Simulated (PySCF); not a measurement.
# Run report: NH₃SO₃, geometry relaxation

The run: geometry relaxation of NH₃SO₃. Method and program: PBE0-D3(BJ)/def2-SVPD geometry optimisation, gas phase (PySCF 2.14.0).

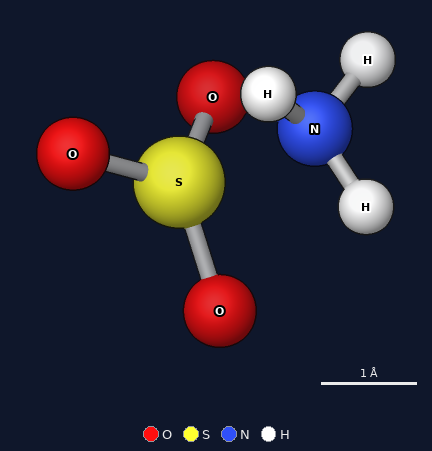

**Figure 1.** The structure as given in the input (ball-and-stick view, seen at a tilt). Bond lengths as drawn: H–N 1.01 Å and O–S 1.40 to 1.42 Å.

## Input file
```
{"job": {"xc": "PBE0", "basis": "def2-SVPD", "d3": "d3bj", "grid": 2, "kind": "geom", "shake": 0.01}, "charge": 0, "multiplicity": 1, "parts": [{"atoms": "0-3", "charge": 0, "multiplicity": 1}, {"atoms": "4-7", "charge": 0, "multiplicity": 1}]}
O     -1.206436     1.083774     0.142415
S     -0.874192    -0.265583    -0.033834
O     -0.203373    -0.652629    -1.229513
O     -0.742321    -1.093894     1.117793
N     -2.720809    -0.909683    -0.631631
H     -3.017637    -1.622686     0.023744
H     -3.338304    -0.108999    -0.589831
H     -2.619454    -1.262100    -1.570232
```

The first line tells a small driver script what to run in PySCF; the rest is the geometry in Å.

Run on 1 CPU thread, shared host.

Launched with:
```bash
OMP_NUM_THREADS=1 python <driver script> task.json out
```

## What the program printed
```
step   0  E = -679.61265952  max force = 0.075369
step   1  E = -679.61890326  max force = 0.005471
step   2  E = -679.61899754  max force = 0.002348
step   3  E = -679.61898599  max force = 0.002054
step   4  E = -679.61902163  max force = 0.000680
step   5  E = -679.61902406  max force = 0.000216
optimisation converged
```

## Trajectory as extended XYZ (Å, eV, eV/Å), 6 frames, from step=0 to step=5
```
8
Properties=species:S:1:pos:R:3:forces:R:3 step=0 energy=-18493.20242
O    -1.2064    1.0838    0.1424   -0.9223   3.8756   0.5448
S    -0.8742   -0.2656   -0.0338   -0.2003  -2.0438  -0.5390
O    -0.2034   -0.6526   -1.2295    1.1587  -0.5616  -1.7417
O    -0.7423   -1.0939    1.1178    0.1643  -1.2177   1.6691
N    -2.7208   -0.9097   -0.6316    0.2249   0.2393   0.5439
H    -3.0176   -1.6227    0.0237   -0.1216  -0.2277  -0.0041
H    -3.3383   -0.1090   -0.5898   -0.2245   0.1382  -0.0995
H    -2.6195   -1.2621   -1.5702   -0.0793  -0.2023  -0.3736
8
Properties=species:S:1:pos:R:3:forces:R:3 step=1 energy=-18493.37232
O    -1.2304    1.1480    0.1147    0.0526  -0.2813  -0.0448
S    -0.8927   -0.2581   -0.0728    0.0778   0.0383   0.0366
O    -0.1882   -0.6471   -1.2891   -0.1544   0.0721   0.2477
O    -0.7608   -1.1039    1.1079   -0.0436   0.1573  -0.2422
N    -2.7576   -0.9014   -0.6389   -0.0650  -0.0618  -0.0879
H    -3.0577   -1.6416   -0.0057    0.0390   0.0318   0.0159
H    -3.4123   -0.1211   -0.6015    0.0550   0.0101   0.0287
H    -2.7031   -1.2627   -1.5913    0.0386   0.0336   0.0459
8
Properties=species:S:1:pos:R:3:forces:R:3 step=2 energy=-18493.37489
O    -1.2386    1.1436    0.1159    0.0566  -0.1208  -0.0221
S    -0.8963   -0.2589   -0.0710   -0.0459  -0.0094   0.0079
O    -0.1922   -0.6488   -1.2838   -0.0328   0.0542   0.1058
O    -0.7719   -1.1061    1.1061    0.0076   0.0737  -0.0806
N    -2.7545   -0.9011   -0.6420   -0.0360  -0.0280  -0.0366
H    -3.0516   -1.6400   -0.0067    0.0158   0.0128   0.0051
H    -3.4037   -0.1172   -0.6014    0.0219   0.0061   0.0121
H    -2.6939   -1.2594   -1.5938    0.0128   0.0112   0.0083
8
Properties=species:S:1:pos:R:3:forces:R:3 step=3 energy=-18493.37457
O    -1.2377    1.1390    0.1157   -0.0801   0.0568   0.0719
S    -0.9046   -0.2636   -0.0650    0.0610   0.0965  -0.0573
O    -0.1872   -0.6398   -1.2706    0.0332  -0.1056  -0.0708
O    -0.7817   -1.1082    1.1104   -0.0297  -0.0498   0.0574
N    -2.7555   -0.9031   -0.6489    0.0411   0.0133   0.0354
H    -3.0516   -1.6411   -0.0130   -0.0101  -0.0118  -0.0046
H    -3.3978   -0.1145   -0.6047   -0.0095   0.0083  -0.0055
H    -2.6868   -1.2567   -1.6008   -0.0058  -0.0077  -0.0265
8
Properties=species:S:1:pos:R:3:forces:R:3 step=4 energy=-18493.37554
O    -1.2427    1.1392    0.1200   -0.0169   0.0241   0.0102
S    -0.9031   -0.2618   -0.0655    0.0042   0.0177  -0.0107
O    -0.1867   -0.6450   -1.2706    0.0154  -0.0170  -0.0239
O    -0.7832   -1.1076    1.1102   -0.0075  -0.0246   0.0350
N    -2.7538   -0.9022   -0.6494    0.0180   0.0051   0.0074
H    -3.0505   -1.6406   -0.0140   -0.0039  -0.0053  -0.0057
H    -3.3971   -0.1140   -0.6057   -0.0032   0.0013  -0.0038
H    -2.6858   -1.2561   -1.6017   -0.0060  -0.0014  -0.0085
8
Properties=species:S:1:pos:R:3:forces:R:3 step=5 energy=-18493.37561
O    -1.2456    1.1391    0.1236    0.0014   0.0064   0.0034
S    -0.9033   -0.2616   -0.0620   -0.0111  -0.0021  -0.0055
O    -0.1834   -0.6448   -1.2655    0.0082   0.0002   0.0044
O    -0.7886   -1.1088    1.1138   -0.0001  -0.0028   0.0099
N    -2.7521   -0.9019   -0.6525    0.0049  -0.0007  -0.0027
H    -3.0510   -1.6414   -0.0193   -0.0012  -0.0020  -0.0051
H    -3.3960   -0.1140   -0.6095   -0.0001  -0.0006  -0.0017
H    -2.6828   -1.2546   -1.6053   -0.0019   0.0016  -0.0027
```

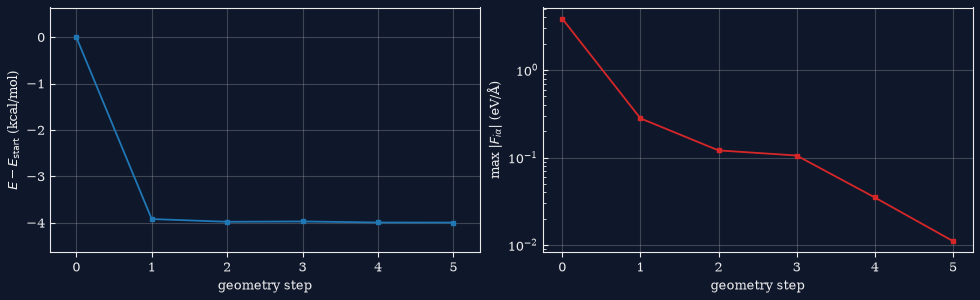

**Figure 2.** Progress of the relaxation, step by step (steps are counted from 0).

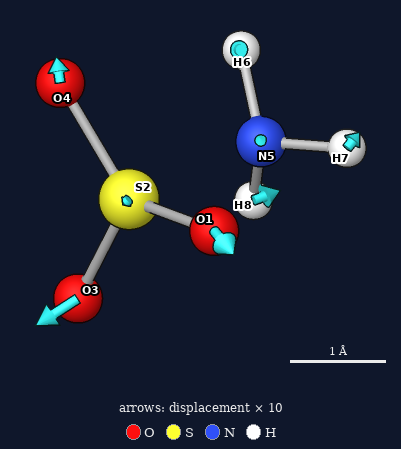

**Figure 3.** The starting structure with the displacements as teal arrows, magnified 10 times (ball-and-stick view, seen at a tilt). The two geometries are laid on each other by the best rigid fit. The energy falls by 3.99 kcal/mol in 5 geometry steps. The largest force component goes from 3.9 to 0.011 eV/Å. The atom that moves furthest after the best rigid fit is O3 (0.055 Å). By element the largest moves are O 0.055 Å, H 0.034 Å, S 0.011 Å, N 0.010 Å. Among the contacts that change: O1–S2 1.401 → 1.454 Å, S2–O3 1.425 → 1.454 Å, N5–H6 1.013 → 1.018 Å. Among the angles that change: H6–N5–H8 112.7° → 110.5°. (Atoms are counted from 1 in the order of the input.)

## Summary

- outcome: converged
- total energy: −679.619024 hartree
- dipole moment: 6.31 D
- point group: C3
- wall time: 53 s
- peak memory: 0.67 GiB

Hardware used: one thread of Intel Xeon Platinum 8259CL. The machine was shared with other jobs.
